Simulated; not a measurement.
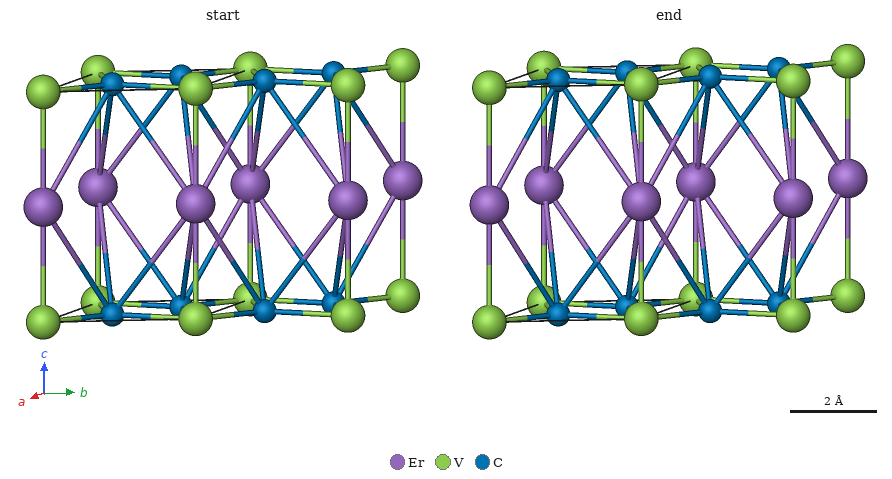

The structure of crystalline ErVC$_{2}$ (a generated structure, set up in P6/mmm) before (left) and after (right) a relaxation, at one scale.

Style: ball-and-stick. Shown: the cell of the calculation, repeated 1 × 2 × 1 with one cell outlined, slightly off an axis.

Computed with DFT PBE, scalar-relativistic, plane waves, PAW; 4f electrons in the core of a trivalent norm-conserving potential.

Input file:
```yaml
crystal:
  lattice:
    - [3.6115870472, 0.0, 0.0]
    - [-1.8057935236, 3.1277261308, 0.0]
    - [0.0, 0.0, 5.4380285115]
  atoms:
    - { symbol: Er, position: [0.0, 0.0, 0.5] }
    - { symbol: V, position: [0.0, 0.0, 0.0] }
    - { symbol: C, position: [0.3333333333, 0.6666666667, 0.0] }
    - { symbol: C, position: [0.6666666667, 0.3333333333, 0.0] }
basis:
  ecutwfc: 770
kpoints:
  mp_grid: { grid: [12, 12, 8] }
hamiltonian:
  xc: pbe
  pseudopotentials:
    kind: paw
    paw: { Er: "pseudopotentials/pbe/nc/lanthanide_3plus/Er.nc.paw" }
scf:
  occupations: { method: gaussian, width: 0.1 }
output:
  forces: true
  stress: true
  eigenvalues: true
  write_density: true
  write_potential: true
  elf: true
  volumetric_format: npy
relax:
  adjacent_minimum: "off"
  f_tol: 0.01
  max_steps: 80
  cell: { stress_tol: 0.05 }
```

Command:
```bash
dft run input.yaml --threads 1 --pin off --max-ram 2560MiB --backend cpu --events-out ev --progress --plain --runs-dir out
```

**Describe what moved and what it gained.**

After 3 accepted moves (4 points after the start) the energy has fallen by 1.8 meV per atom. All forces vanish by symmetry, so only the cell relaxes. The pressure goes from 0.14 to −0.01 GPa. The SCF was repeated once at an unchanged geometry on a basis and grid sized afresh for the cell, which shifted the energy by less than 0.05 meV per atom at most. No atom moves by more than 0.005 Å relative to the cell. The volume changes by +1.2 %, with a = b 3.612 → 3.600 Å (−0.3 %), c 5.438 → 5.537 Å (+1.8 %). Near-neighbour distances that change, for instance: Er1–V2 2.719 → 2.768 Å, Er1–C3 3.426 → 3.462 Å, V2–C3 2.085 → 2.079 Å. The space group stays P6/mmm (No. 191). The run took 4.6 min on 1 thread of Intel(R) Xeon(R) Processor @ 2.50GHz (Skylake/Cascade Lake) (shared host), peak memory 0.57 GiB.
